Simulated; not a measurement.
# BH2Cl2F: geometry relaxation

BH2Cl2F, computed with RKS BHLYP/6-31G*.

The input holds or restrains some coordinates. It belongs to a series of runs on one base structure; here: pulled along the bonds that form and break, towards end B. Figures and captions count atoms from 1; the log counts them from 0 in places.

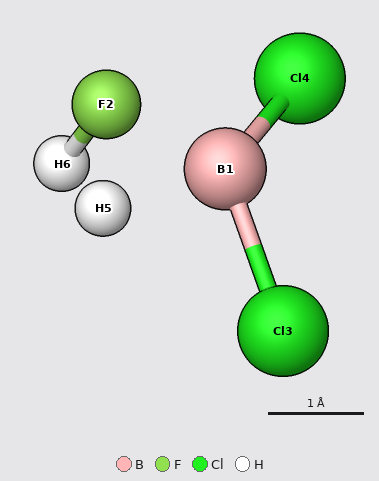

Fig. 1: The input geometry (ball-and-stick view, seen at a tilt; atoms are numbered from 1 in the order of the input). Bond lengths as drawn: B–Cl 1.86 Å and F–H 1.17 Å.

### Summary

| quantity | value |
| --- | --- |
| outcome | converged under the restraints of the input |
| total energy | −28470.3067 eV |
| mean-field energy | −28470.3067 eV |
| largest force (length of the vector) at the end, held atoms and coordinates included | 0.290 eV/Å |
| hardware | 1 thread of Arm Neoverse V2, 24 GiB of memory available, shared host |
| wall time | 23 s |
| peak memory | 0.14 GiB |

### Input file
```yaml
crystal:
  periodic: [false, false, false]
  atoms:
    - { symbol: B, position_ang: [0.0, 0.0, 0.0] }
    - { symbol: F, position_ang: [0.0, 0.0, 1.67] }
    - { symbol: Cl, position_ang: [1.6108, 0.0, -0.93] }
    - { symbol: Cl, position_ang: [-1.6108, 0.0, -0.93] }
    - { symbol: H, position_ang: [0.0623, -1.4126, 0.4698] }
    - { symbol: H, position_ang: [0.0491, -1.1133, 1.3144] }
basis:
  gaussian: { orbitals: "6-31G*" }
hamiltonian:
  xc: { name: BHLYP }
relax:
  f_tol: 0.15
  max_steps: 25
  restrain:
    - { distance: [0, 4], at: 1.19, k: 30.0 }
    - { distance: [5, 1], at: 0.92, k: 30.0 }
    - { distance: [0, 1], at: 2.52, k: 30.0 }
    - { distance: [5, 4], at: 1.86, k: 30.0 }
```

Run as:
```bash
dft run input.yaml --threads 1 --pin off --max-ram 2048MiB --backend cpu --events-out ev --progress --plain --runs-dir out
```

### Log
```
The last accepted step is kept in [file] (removed where the run ends without a failure and the disk answers)
Engine: dft, aarch64-unknown-linux-gnu
Functional definition: BHLYP
  parameter a = 0.5
  exchange = (1 - a)*b88_x + a*exact_x
  correlation = lyp_c
748 factors; integrals over basis functions are off by at most 6.6e-4 eV
mean field evaluation 1: about -28465.9818 eV, gradient 2.8e1 eV
mean field evaluation 2: about -28465.4347 eV, gradient 3.6e1 eV
mean field evaluation 4: about -28467.7450 eV, gradient 1.3e0 eV
mean field evaluation 8: about -28467.7844 eV, gradient 8.3e-3 eV
mean field -28467.78441948 eV, -1046.1717812587 hartree, gradient 4.3e-5 eV, S^2 0.000000; 0 other end points of the search recorded, 0 dependent functions left out
the calculation of the forces begins
reference -28467.78454946 eV, -1046.1717860354 hartree; 25, 25 occupied and 47, 47 virtual orbitals, 748 factors
relax step   1: F+E_penalty+E_count = -28467.78441948 eV  Δ(F+E_penalty+E_count) = +0.000e0 eV  max|allowed force component| = 3.918e0 eV/Å  E_restraint = 27.05766432 eV  max|allowed force component, restraints' pulls added| = 3.136e1 eV/Å  Δτ_max = 0.0000 Å  (25 SCF iters, accepted)
  distance B 0 - H 4 = 1.4900 Å
  distance H 5 - F 1 = 1.1697 Å
  distance B 0 - F 1 = 1.6700 Å
  distance H 5 - H 4 = 0.8962 Å
these checks for a lower state are left out or cut short: starts, cluster_reference, orbital_swaps, neighbouring_geometries, increment
748 factors; integrals over basis functions are off by at most 6.0e-4 eV
mean field evaluation 16: about -28467.0392 eV, gradient 1.5e1 eV
mean field -28468.31476290 eV, -1046.1912710198 hartree, gradient 1.1e-5 eV, S^2 0.000000; 0 other end points of the search recorded, 0 dependent functions left out
the calculation of the forces begins
reference -28468.31489562 eV, -1046.1912758973 hartree; 25, 25 occupied and 47, 47 virtual orbitals, 748 factors
relax step   2: F+E_penalty+E_count = -28468.31476290 eV  Δ(F+E_penalty+E_count) = -5.303e-1 eV  max|allowed force component| = 4.850e0 eV/Å  E_restraint = 12.14935945 eV  max|allowed force component, restraints' pulls added| = 1.943e1 eV/Å  Δτ_max = 0.1908 Å  (37 SCF iters, accepted)
  distance B 0 - H 4 = 1.3775 Å
  distance H 5 - F 1 = 1.0953 Å
  distance B 0 - F 1 = 1.9098 Å
  distance H 5 - H 4 = 1.2503 Å
these checks for a lower state are left out or cut short: starts, cluster_reference, orbital_swaps, neighbouring_geometries, increment
748 factors; integrals over basis functions are off by at most 4.2e-4 eV
mean field -28469.42874980 eV, -1046.2322092833 hartree, gradient 2.7e-5 eV, S^2 0.000000; 0 other end points of the search recorded, 0 dependent functions left out
the calculation of the forces begins
reference -28469.42888321 eV, -1046.2322141859 hartree; 25, 25 occupied and 47, 47 virtual orbitals, 748 factors
relax step   3: F+E_penalty+E_count = -28469.42874980 eV  Δ(F+E_penalty+E_count) = -1.114e0 eV  max|allowed force component| = 3.741e0 eV/Å  E_restraint = 2.96129455 eV  max|allowed force component, restraints' pulls added| = 1.025e1 eV/Å  Δτ_max = 0.1936 Å  (29 SCF iters, accepted)
  distance B 0 - H 4 = 1.2409 Å
  distance H 5 - F 1 = 0.9470 Å
  distance B 0 - F 1 = 2.1920 Å
  distance H 5 - H 4 = 1.5658 Å
these checks for a lower state are left out or cut short: starts, cluster_reference, orbital_swaps, neighbouring_geometries, increment
748 factors; integrals over basis functions are off by at most 3.4e-4 eV
mean field evaluation 32: about -28469.9347 eV, gradient 3.9e-1 eV
mean field -28469.96992907 eV, -1046.2520972546 hartree, gradient 1.1e-5 eV, S^2 0.000000; 0 other end points of the search recorded, 0 dependent functions left out
the calculation of the forces begins
reference -28469.97006109 eV, -1046.2521021064 hartree; 25, 25 occupied and 47, 47 virtual orbitals, 748 factors
relax step   4: F+E_penalty+E_count = -28469.96992907 eV  Δ(F+E_penalty+E_count) = -5.412e-1 eV  max|allowed force component| = 1.548e0 eV/Å  E_restraint = 0.15862099 eV  max|allowed force component, restraints' pulls added| = 2.774e0 eV/Å  Δτ_max = 0.1947 Å  (29 SCF iters, accepted)
  distance B 0 - H 4 = 1.1731 Å
  distance H 5 - F 1 = 0.9033 Å
  distance B 0 - F 1 = 2.4523 Å
  distance H 5 - H 4 = 1.7863 Å
these checks for a lower state are left out or cut short: starts, cluster_reference, orbital_swaps, neighbouring_geometries, increment
748 factors; integrals over basis functions are off by at most 3.8e-4 eV
mean field -28470.21647975 eV, -1046.2611578251 hartree, gradient 1.4e-5 eV, S^2 0.000000; 0 other end points of the search recorded, 0 dependent functions left out
the calculation of the forces begins
reference -28470.21661582 eV, -1046.2611628253 hartree; 25, 25 occupied and 47, 47 virtual orbitals, 748 factors
relax step   5: F+E_penalty+E_count = -28470.21647975 eV  Δ(F+E_penalty+E_count) = -2.466e-1 eV  max|allowed force component| = 1.436e0 eV/Å  E_restraint = 0.01899452 eV  max|allowed force component, restraints' pulls added| = 2.337e0 eV/Å  Δτ_max = 0.1946 Å  (30 SCF iters, accepted)
  distance B 0 - H 4 = 1.2056 Å
  distance H 5 - F 1 = 0.9504 Å
  distance B 0 - F 1 = 2.5298 Å
  distance H 5 - H 4 = 1.8607 Å
these checks for a lower state are left out or cut short: starts, cluster_reference, orbital_swaps, neighbouring_geometries, increment
748 factors; integrals over basis functions are off by at most 3.6e-4 eV
mean field -28470.16621773 eV, -1046.2593107297 hartree, gradient 1.7e-5 eV, S^2 0.000000; 0 other end points of the search recorded, 0 dependent functions left out
the calculation of the forces begins
reference -28470.16634682 eV, -1046.2593154738 hartree; 25, 25 occupied and 47, 47 virtual orbitals, 748 factors
relax step   6: F+E_penalty+E_count = -28470.16621773 eV  Δ(F+E_penalty+E_count) = +5.026e-2 eV  max|allowed force component| = 1.726e0 eV/Å  E_restraint = 0.02520261 eV  max|allowed force component, restraints' pulls added| = 1.726e0 eV/Å  Δτ_max = 0.1911 Å  (28 SCF iters, rejected (line search))
  distance B 0 - H 4 = 1.1958 Å
  distance H 5 - F 1 = 0.9340 Å
  distance B 0 - F 1 = 2.5512 Å
  distance H 5 - H 4 = 1.8818 Å
these checks for a lower state are left out or cut short: starts, cluster_reference, orbital_swaps, neighbouring_geometries, increment
748 factors; integrals over basis functions are off by at most 3.6e-4 eV
mean field -28470.30690984 eV, -1046.2644810695 hartree, gradient 1.4e-5 eV, S^2 0.000000; 0 other end points of the search recorded, 0 dependent functions left out
the calculation of the forces begins
reference -28470.30704216 eV, -1046.2644859322 hartree; 25, 25 occupied and 47, 47 virtual orbitals, 748 factors
relax step   7: F+E_penalty+E_count = -28470.30690984 eV  Δ(F+E_penalty+E_count) = -9.043e-2 eV  max|allowed force component| = 3.033e-1 eV/Å  E_restraint = 0.00553575 eV  max|allowed force component, restraints' pulls added| = 5.169e-1 eV/Å  Δτ_max = 0.0924 Å  (30 SCF iters, accepted)
  distance B 0 - H 4 = 1.1830 Å
  distance H 5 - F 1 = 0.9293 Å
  distance B 0 - F 1 = 2.5254 Å
  distance H 5 - H 4 = 1.8743 Å
these checks for a lower state are left out or cut short: starts, cluster_reference, orbital_swaps, neighbouring_geometries, increment
748 factors; integrals over basis functions are off by at most 3.5e-4 eV
mean field evaluation 64: about -28470.3066 eV, gradient 1.4e-5 eV
mean field -28470.30655763 eV, -1046.2644681259 hartree, gradient 1.4e-5 eV, S^2 0.000000; 0 other end points of the search recorded, 0 dependent functions left out
the calculation of the forces begins
reference -28470.30669013 eV, -1046.2644729955 hartree; 25, 25 occupied and 47, 47 virtual orbitals, 748 factors
relax step   8: F+E_penalty+E_count = -28470.30655763 eV  Δ(F+E_penalty+E_count) = +3.522e-4 eV  max|allowed force component| = 2.879e-1 eV/Å  E_restraint = 0.00190349 eV  max|allowed force component, restraints' pulls added| = 1.164e-1 eV/Å  Δτ_max = 0.0746 Å  (30 SCF iters, accepted)
```

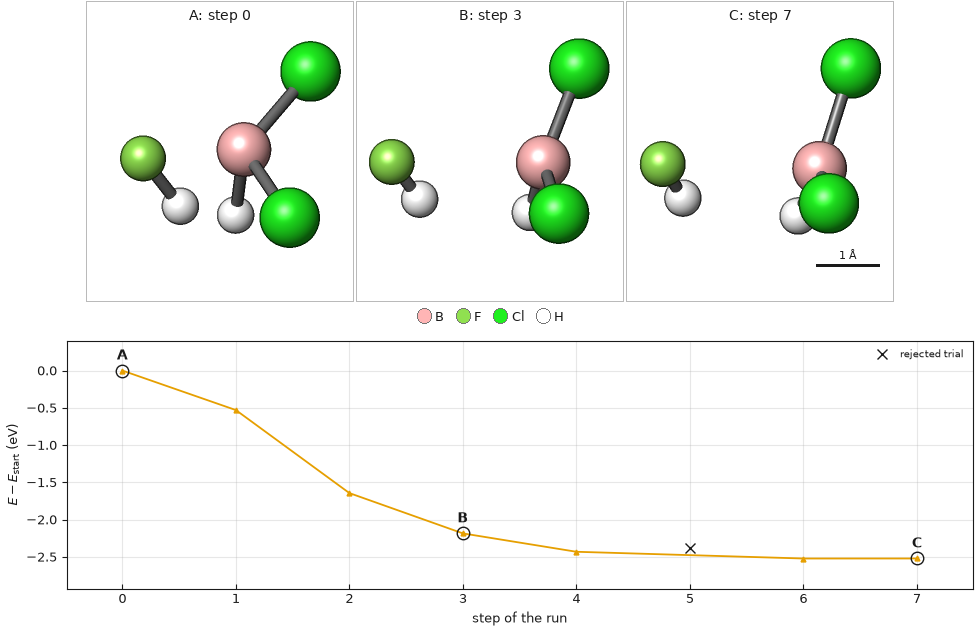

Fig. 2: Frames of the restrained relaxation (ball-and-stick view, seen at a tilt) above the curves, on which the letters mark them (the first geometry is step 0 here and step 1 in the log).

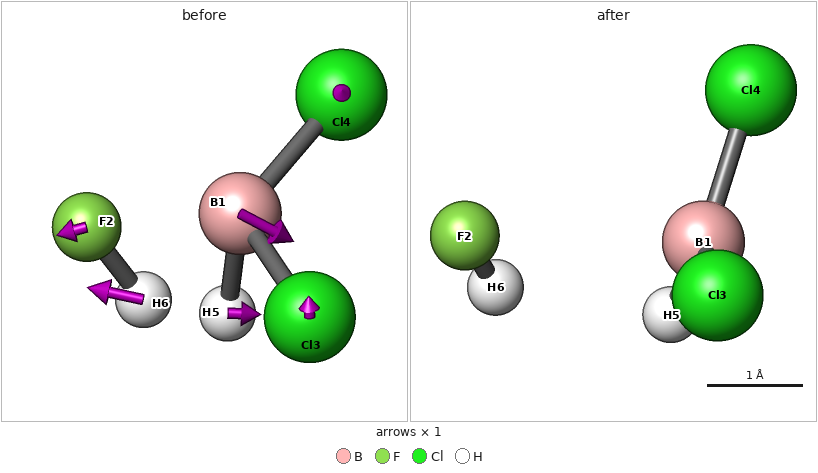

Fig. 3: Before (left) and after (right) the restrained relaxation, at one scale (ball-and-stick view, seen at a tilt). The pink arrows give the displacements, at true length. The largest move after the best rigid fit is that of B1, 0.68 Å. Largest moves by element: B 0.68 Å, H 0.62 Å, F 0.34 Å, Cl 0.25 Å. Distances before and after: B1–H5 1.490 → 1.183 Å, F2–H6 1.170 → 0.923 Å, B1–Cl3 1.860 → 1.739 Å. Among the angles that change: Cl3–B1–H5 97.0° → 118.8°, Cl4–B1–H5 101.2° → 119.3°. The energy falls by 2.522 eV in 7 geometry steps. The largest force component goes from 3.9 to 0.29 eV/Å. The line search rejected the trial step at point 5 (counted from 0) and went back. (Atoms are counted from 1 in the order of the input.)

```
  distance B 0 - H 4 = 1.1834 Å
  distance H 5 - F 1 = 0.9231 Å
  distance B 0 - F 1 = 2.5207 Å
  distance H 5 - H 4 = 1.8686 Å
748 factors; integrals over basis functions are off by at most 3.5e-4 eV
mean field -28470.30655763 eV, -1046.2644681259 hartree, gradient 1.4e-5 eV, S^2 0.000000; 1 other end points of the search recorded, 0 dependent functions left out
the calculation of the forces begins
reference -28470.30669013 eV, -1046.2644729955 hartree; 25, 25 occupied and 47, 47 virtual orbitals, 748 factors
Total energy: -28470.30669013 eV, -1046.2644729955 hartree
Atom 0 at     0.010630    -0.487455    -0.474470 Å, force     0.092049    -0.058581     0.019989 eV/Å
Atom 1 at     0.081402    -0.008170     1.999267 Å, force    -0.024688     0.156198     0.020672 eV/Å
Atom 2 at     1.518460     0.231190    -0.958998 Å, force    -0.028371    -0.014814    -0.002533 eV/Å
Atom 3 at    -1.515784     0.168887    -0.984691 Å, force    -0.007789    -0.003486     0.029678 eV/Å
Atom 4 at     0.031091    -1.510293     0.120386 Å, force    -0.032810    -0.010853    -0.287897 eV/Å
Atom 5 at    -0.014400    -0.920059     1.892707 Å, force     0.001610    -0.068465     0.220091 eV/Å
Dipole moment:    -0.035561    -0.439522     0.116849 e Å
```

### Trajectory as extended XYZ (Å, eV, eV/Å), 8 frames, from step=1 to step=8
```
6
Properties=species:S:1:pos:R:3:forces:R:3 step=1 energy=-28467.78442
B     0.0000    0.0000    0.0000    0.1263  -3.9181   0.3590
F     0.0000    0.0000    1.6700   -0.1188   3.6720  -0.6193
Cl    1.6108    0.0000   -0.9300   -1.8926   0.9752   1.3408
Cl   -1.6108    0.0000   -0.9300    1.9985   0.8237   1.4788
H     0.0623   -1.4126    0.4698   -0.0961  -0.9623  -1.2755
H     0.0491   -1.1133    1.3144   -0.0174  -0.5905  -1.2837
6
Properties=species:S:1:pos:R:3:forces:R:3 step=2 energy=-28468.31476
B     0.0030   -0.1019   -0.1018    0.1457  -4.8502  -0.5737
F     0.0002    0.0099    1.8048    0.1079  -1.7017  -1.2590
Cl    1.6073    0.0116   -0.9282   -1.0934   1.2248   0.7240
Cl   -1.6049    0.0096   -0.9259    1.2587   1.0270   0.8961
H     0.0610   -1.4244    0.2794   -0.2647   1.4351  -0.2333
H     0.0449   -1.0307    1.4660   -0.1541   2.8650   0.4458
6
Properties=species:S:1:pos:R:3:forces:R:3 step=3 energy=-28469.42875
B     0.0065   -0.2240   -0.2520    0.0780  -3.7408  -0.9311
F     0.0027   -0.0318    1.9316    0.0288  -0.2459  -0.2075
Cl    1.6077    0.0326   -0.9293   -0.3870   1.2949   0.0858
Cl   -1.6023    0.0274   -0.9243    0.5912   1.0833   0.2620
H     0.0562   -1.4011    0.1376   -0.2715   1.0115   0.2435
H     0.0407   -0.9289    1.6305   -0.0395   0.5970   0.5474
6
Properties=species:S:1:pos:R:3:forces:R:3 step=4 energy=-28469.96993
B     0.0095   -0.3470   -0.4029    0.0619  -1.5477  -0.5580
F     0.0032   -0.0277    2.0286   -0.0573   1.5397   0.3533
Cl    1.6100    0.0884   -0.9413   -0.4088   0.8879  -0.1110
Cl   -1.5989    0.0752   -0.9314    0.4990   0.7539  -0.0233
H     0.0467   -1.4212    0.0673   -0.1526  -0.1760   0.4895
H     0.0408   -0.8936    1.7739    0.0578  -1.4578  -0.1505
6
Properties=species:S:1:pos:R:3:forces:R:3 step=5 energy=-28470.21648
B     0.0127   -0.5015   -0.5212    0.1015  -0.0832   0.7839
F     0.0028    0.0303    1.9520    0.0666  -1.3551  -0.0883
Cl    1.5814    0.2081   -0.9072   -0.8189  -0.1505  -0.1463
Cl   -1.5653    0.1838   -0.8935    0.7714  -0.1520  -0.1549
H     0.0357   -1.5319    0.1043   -0.0588   0.3049  -0.7561
H     0.0440   -0.9147    1.8597   -0.0618   1.4359   0.3617
6
Properties=species:S:1:pos:R:3:forces:R:3 step=6 energy=-28470.16622 accepted=F
B     0.0133   -0.4392   -0.4432    0.0611  -1.6554   0.3747
F     0.0150   -0.0222    2.0737    0.0166  -0.4489  -0.1202
Cl    1.4558    0.2022   -1.0392    1.6705   0.6117  -0.2121
Cl   -1.4413    0.1700   -1.0382   -1.7255   0.5911  -0.2271
H     0.0259   -1.4936    0.1208   -0.0065   0.3646  -0.0835
H     0.0426   -0.9431    1.9203   -0.0161   0.5369   0.2681
6
Properties=species:S:1:pos:R:3:forces:R:3 step=7 energy=-28470.30691
B     0.0135   -0.4744   -0.4693    0.0498  -0.3033   0.0063
F     0.0081   -0.0020    2.0116    0.0139  -0.2096  -0.0522
Cl    1.5273    0.2038   -0.9757    0.0639   0.1187  -0.0123
Cl   -1.5124    0.1760   -0.9689   -0.0905   0.1094  -0.0129
H     0.0306   -1.5069    0.1079   -0.0260   0.0003  -0.1874
H     0.0444   -0.9225    1.8887   -0.0111   0.2845   0.2585
6
Properties=species:S:1:pos:R:3:forces:R:3 step=8 energy=-28470.30656
B     0.0106   -0.4875   -0.4745    0.0920  -0.0586   0.0200
F     0.0814   -0.0082    1.9993   -0.0247   0.1562   0.0207
Cl    1.5185    0.2312   -0.9590   -0.0284  -0.0148  -0.0025
Cl   -1.5158    0.1689   -0.9847   -0.0078  -0.0035   0.0297
H     0.0311   -1.5103    0.1204   -0.0328  -0.0109  -0.2879
H    -0.0144   -0.9201    1.8927    0.0016  -0.0685   0.2201
```
